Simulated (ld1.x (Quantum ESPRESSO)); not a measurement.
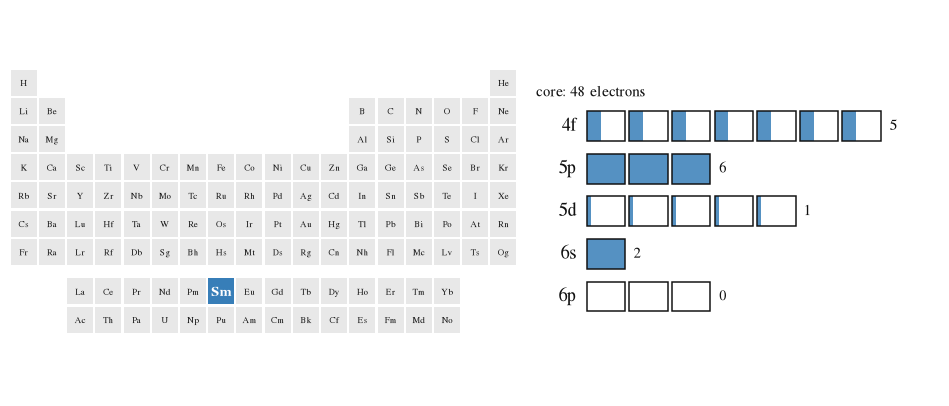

*Left, the place of samarium in the periodic table; right, the valence shells of the reference configuration: a box for each of the 2l + 1 orbitals, shaded by the share of the shell that is filled, with the electron count at the right.*

Run report: Sm, pseudopotential generation

Samarium (Sm, Z = 62), core [Kr] 4d10 5s2, reference valence 4f5 5p6 5d1 6s2 6p0, valence charge 14. Level asked for: ultrasoft potential, PBE, fully relativistic, made with ld1.x (Quantum ESPRESSO) 7.5.

Outcome:

```tsv
quantity	value
outcome	ended with an error
hardware	1 CPU thread, shared host
```

What went wrong:

The generator stopped with the message “chargeps: negative rho”. In words: the spherical valence density built from the smooth waves and the augmentation charge turned negative at some radius.

Input:
```
 &input
   title='Sm', zed=62., rel=2, dft='PBE', iswitch=3,
   config='[Xe] 4f5 5d1 6s2 6p0', rel_dist='average',
   nld=7, rlderiv=3.50, eminld=-4.0, emaxld=5.0, deld=0.02
 /
 &inputp
   pseudotype=3, tm=.true., lloc=-1, rcloc=0.90,
   nlcc=.false.,
   which_augfun='PSQ', rmatch_augfun=0.85,
   file_pseudopw='Sm.UPF', file_wfcaegen='ae.wfc', file_wfcncgen='nc.wfc', file_beta='beta', file_chi='chi', file_wfcusgen='us.wfc'
 /
8
6S  1  0   2.00   0.00  2.35  3.20  0.0
6S  1  0   0.00   0.30  2.35  3.20  0.0
5P  2  1   6.00   0.00  2.10  2.30  0.0
6P  3  1   0.00   0.00  2.10  2.30  0.0
5D  3  2   1.00   0.00  2.75  3.00  0.0
5D  3  2   0.00   0.15  2.75  3.00  0.0
4F  4  3   5.00   0.00  0.85  0.95  0.0
4F  4  3   0.00   0.20  0.85  0.95  0.0
 &test
   configts(1)='4f5 5p6 5d1 6s2 6p0'
 /
```

Run as:
```bash
ld1.x < Sm.in > Sm.out
```

Output:
```
     Program LD1 v.7.5
     --------------------------- All-electron run ----------------------------

     Sm
     dirac relativistic calculation

     atomic number is 62.00
     dft =PBE   lsd =0 sic =0 latt =0  beta=0.20 tr2=1.0E-14
     Exchange-correlation= PBE
                           (   1   4   3   4   0   0   0)
     mesh =1259 r(mesh) =  99.27220 a.u. xmin = -7.00 dx = 0.01250
     1 Ry =  13.60569312 eV, c = 137.03599908

     n l j   nl                  e(Ry)          e(Ha)          e(eV)
     Spin orbit split results
     1 0 0.5 1S 1( 2.00)     -3427.9797     -1713.9898    -46640.0394
     2 0 0.5 2S 1( 2.00)      -560.3074      -280.1537     -7623.3705
     2 1 0.5 2P 1( 2.00)      -531.0675      -265.5337     -7225.5408
     2 1 1.5 2P 1( 4.00)      -486.7610      -243.3805     -6622.7205
     3 0 0.5 3S 1( 2.00)      -123.2048       -61.6024     -1676.2873
     3 1 0.5 3P 1( 2.00)      -110.6325       -55.3163     -1505.2323
     3 1 1.5 3P 1( 4.00)      -101.6624       -50.8312     -1383.1868
     4 0 0.5 4S 1( 2.00)       -24.8920       -12.4460      -338.6736
     4 1 0.5 4P 1( 2.00)       -20.0685       -10.0342      -273.0454
     4 1 1.5 4P 1( 4.00)       -18.0902        -9.0451      -246.1299
     3 2 1.5 3D 1( 4.00)       -79.8757       -39.9379     -1086.7645
     3 2 2.5 3D 1( 6.00)       -77.9283       -38.9641     -1060.2680
     5 0 0.5 5S 1( 2.00)        -3.4283        -1.7141       -46.6441
     5 1 0.5 5P 1( 2.00)        -2.1045        -1.0522       -28.6328
     5 1 1.5 5P 1( 4.00)        -1.8275        -0.9138       -24.8646
     4 2 1.5 4D 1( 4.00)       -10.1514        -5.0757      -138.1169
     4 2 2.5 4D 1( 6.00)        -9.7963        -4.8982      -133.2856
     4 3 2.5 4F 1( 2.14)        -0.6088        -0.3044        -8.2830
     4 3 3.5 4F 1( 2.86)        -0.5651        -0.2826        -7.6887
     5 2 1.5 5D 1( 0.40)        -0.2124        -0.1062        -2.8900
     5 2 2.5 5D 1( 0.60)        -0.1942        -0.0971        -2.6420
     6 0 0.5 6S 1( 2.00)        -0.2936        -0.1468        -3.9947
     6 1 0.5 6P 1( 0.00)        -0.1097        -0.0548        -1.4922
     6 1 1.5 6P 1( 0.00)        -0.0937        -0.0468        -1.2743
     Averaged results
     1 0     1S 1( 2.00)     -3427.9797     -1713.9898    -46640.0394
     2 0     2S 1( 2.00)      -560.3074      -280.1537     -7623.3705
     2 1     2P 1( 6.00)      -501.5298      -250.7649     -6823.6606
     3 0     3S 1( 2.00)      -123.2048       -61.6024     -1676.2873
     3 1     3P 1( 6.00)      -104.6524       -52.3262     -1423.8686
     4 0     4S 1( 2.00)       -24.8920       -12.4460      -338.6736
     4 1     4P 1( 6.00)       -18.7496        -9.3748      -255.1018
     3 2     3D 1(10.00)       -78.7072       -39.3536     -1070.8666
     5 0     5S 1( 2.00)        -3.4283        -1.7141       -46.6441
     5 1     5P 1( 6.00)        -1.9198        -0.9599       -26.1207
     4 2     4D 1(10.00)        -9.9383        -4.9692      -135.2181
     4 3     4F 1( 5.00)        -0.5838        -0.2919        -7.9434
     5 2     5D 1( 1.00)        -0.2015        -0.1007        -2.7412
     6 0     6S 1( 2.00)        -0.2936        -0.1468        -3.9947
     6 1     6P 1( 0.00)        -0.0990        -0.0495        -1.3469

     final scf error:  3.0E-15 reached in  30 iterations

     Etot =  -20868.807913 Ry,  -10434.403956 Ha, -283934.596306 eV

     Ekin =   22631.259495 Ry,   11315.629748 Ha,  307913.971681 eV
     Encl =  -51110.683422 Ry,  -25555.341711 Ha, -695396.273940 eV
     Eh   =    8082.680407 Ry,    4041.340203 Ha,  109970.469228 eV
     Exc  =    -472.064394 Ry,    -236.032197 Ha,   -6422.763274 eV

     normalization and overlap integrals

     s(1S/1S) =  1.000000  <r> =   0.0227  <r2> =    0.0007  r(max) =   0.0144
     s(2S/2S) =  1.000000  <r> =   0.0965  <r2> =    0.0110  r(max) =   0.0819
     s(2P/2P) =  1.000000  <r> =   0.0807  <r2> =    0.0080  r(max) =   0.0630
     s(2P/2P) =  1.000000  <r> =   0.0874  <r2> =    0.0093  r(max) =   0.0679
     s(3S/3S) =  1.000000  <r> =   0.2545  <r2> =    0.0742  r(max) =   0.2341
     s(3P/3P) =  1.000000  <r> =   0.2442  <r2> =    0.0693  r(max) =   0.2199
     s(3P/3P) =  1.000000  <r> =   0.2569  <r2> =    0.0766  r(max) =   0.2341
     s(4S/4S) =  1.000000  <r> =   0.5783  <r2> =    0.3775  r(max) =   0.5408
     s(4P/4P) =  1.000000  <r> =   0.5921  <r2> =    0.3990  r(max) =   0.5476
     s(4P/4P) =  1.000000  <r> =   0.6208  <r2> =    0.4383  r(max) =   0.5686
     s(3D/3D) =  1.000000  <r> =   0.2286  <r2> =    0.0616  r(max) =   0.1869
     s(3D/3D) =  1.000000  <r> =   0.2326  <r2> =    0.0636  r(max) =   0.1893
     s(5S/5S) =  1.000000  <r> =   1.3881  <r2> =    2.1666  r(max) =   1.2497
     s(5P/5P) =  1.000000  <r> =   1.5569  <r2> =    2.7512  r(max) =   1.3639
     s(5P/5P) =  1.000000  <r> =   1.6481  <r2> =    3.0860  r(max) =   1.4339
     s(4D/4D) =  1.000000  <r> =   0.6617  <r2> =    0.5080  r(max) =   0.5830
     s(4D/4D) =  1.000000  <r> =   0.6718  <r2> =    0.5235  r(max) =   0.5903
     s(4F/4F) =  1.000000  <r> =   0.9185  <r2> =    1.1106  r(max) =   0.6052
     s(4F/4F) =  1.000000  <r> =   0.9309  <r2> =    1.1447  r(max) =   0.6052
     s(5D/5D) =  1.000000  <r> =   2.8072  <r2> =    9.6843  r(max) =   1.9845
     s(5D/5D) =  1.000000  <r> =   2.9004  <r2> =   10.3651  r(max) =   2.0347
     s(6S/6S) =  1.000000  <r> =   4.1009  <r2> =   19.0986  r(max) =   3.4829
     s(6P/6P) =  1.000000  <r> =   5.4851  <r2> =   34.6826  r(max) =   4.4721
     s(6P/6P) =  1.000000  <r> =   5.8308  <r2> =   39.1979  r(max) =   4.7606

     ------------------------ End of All-electron run ------------------------

     --------------------- Generating US pseudopotential ---------------------

      Generating local potential from pseudized AE potential:
      Matching radius rcloc =   0.9000

      Local pseudo, rcloc= 0.903 Estimated cut-off energy=    30.29 Ry

     Fully relativistic calculation: |psi|^2

     Wfc 6S LC norm =  0.99997196 SC norm =  0.00002644 missing  0.00000159

     Wfc 5P LC norm =  0.99980096 SC norm =  0.00019902 missing  0.00000002

     Wfc 5P LC norm =  0.99982123 SC norm =  0.00017869 missing  0.00000008

     Wfc 6P LC norm =  0.99998510 SC norm =  0.00001467 missing  0.00000023

     Wfc 6P LC norm =  0.99998675 SC norm =  0.00001109 missing  0.00000217

     Wfc 5D LC norm =  0.99993405 SC norm =  0.00006594 missing  0.00000002

     Wfc 5D LC norm =  0.99993801 SC norm =  0.00005969 missing  0.00000229

     Wfc 4F LC norm =  0.99952778 SC norm =  0.00047222 missing  0.00000000

     Wfc 4F LC norm =  0.99953611 SC norm =  0.00046385 missing  0.00000004
      Wfc-us  6S rcutus= 3.231  Estimated cut-off energy=    11.68 Ry
      Wfc-us  6S rcutus= 3.231  Estimated cut-off energy=     4.95 Ry
      Wfc-us  5P rcutus= 2.277  Estimated cut-off energy=    16.28 Ry
      Wfc-us  5P rcutus= 2.277  Estimated cut-off energy=    16.09 Ry
      Wfc-us  6P rcutus= 2.277  Estimated cut-off energy=    29.27 Ry
      Wfc-us  6P rcutus= 2.277  Estimated cut-off energy=    27.78 Ry
      Wfc-us  5D rcutus= 2.998  Estimated cut-off energy=    12.78 Ry
      Wfc-us  5D rcutus= 2.998  Estimated cut-off energy=    12.74 Ry
      Wfc-us  5D rcutus= 2.998  Estimated cut-off energy=    14.79 Ry
      Wfc-us  5D rcutus= 2.998  Estimated cut-off energy=    14.46 Ry
      Wfc-us  4F rcutus= 0.949  Estimated cut-off energy=   173.18 Ry
      Wfc-us  4F rcutus= 0.949  Estimated cut-off energy=   173.07 Ry
      Wfc-us  4F rcutus= 0.949  Estimated cut-off energy=   176.89 Ry
      Wfc-us  4F rcutus= 0.949  Estimated cut-off energy=   176.51 Ry

     Q pseudized with Bessel functions
     Expected ecutrho=     752.0129 due to l1=  3   l2=  3

       Warning: n=1, l=0 expected 0 nodes, found 1
       Setting wfc to zero for this iteration
       (This warning will only be printed once per wavefunction)

       Zero norm: self consistency problem; state:  7 (l=  0, j=0.5)

 %%%%%%%%%%%%%%%%%%%%%%%%%%%%%%%%%%%%%%%%%%%%%%%%%%%%%%%%%%%%%%%%%%%%%%%%%%%%%%
     Error in routine chargeps (1):
     negative rho
 %%%%%%%%%%%%%%%%%%%%%%%%%%%%%%%%%%%%%%%%%%%%%%%%%%%%%%%%%%%%%%%%%%%%%%%%%%%%%%

     stopping ...
```

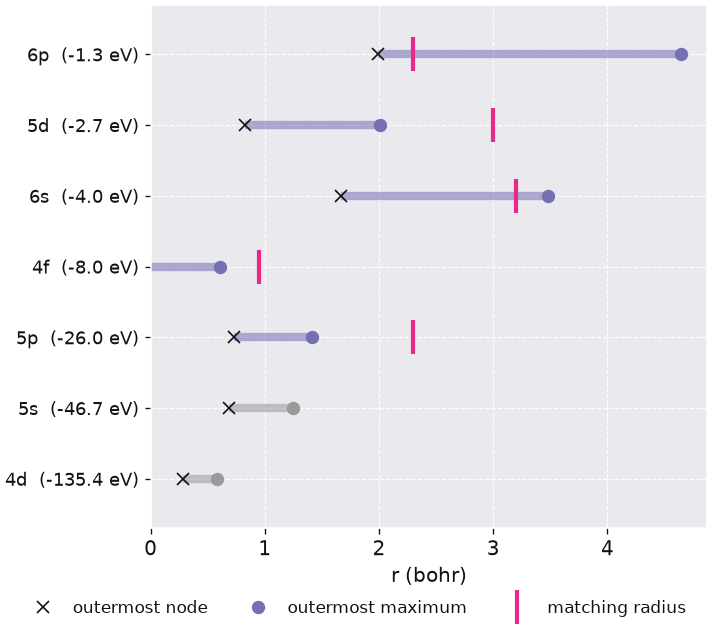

*Outer shells of the all-electron reference atom: each bar runs from the outermost node (or the nucleus) to the outermost maximum of u(r); the tick is the radius chosen for the pseudo-wave. Shells without a tick have no pseudo-wave of their own. Levels, nodes and maxima are from ld1.x, scalar-relativistic.*

- Radii against the shells: 5p: 2.30 bohr, outside the maximum; 4f: 0.95 bohr, outside the maximum; 6s: 3.20 bohr, between node and maximum; 5d: 3.00 bohr, outside the maximum; 6p: 2.30 bohr, between node and maximum.

The calculation behind this lasted 0.21 s of wall time on one thread (processor not recorded).
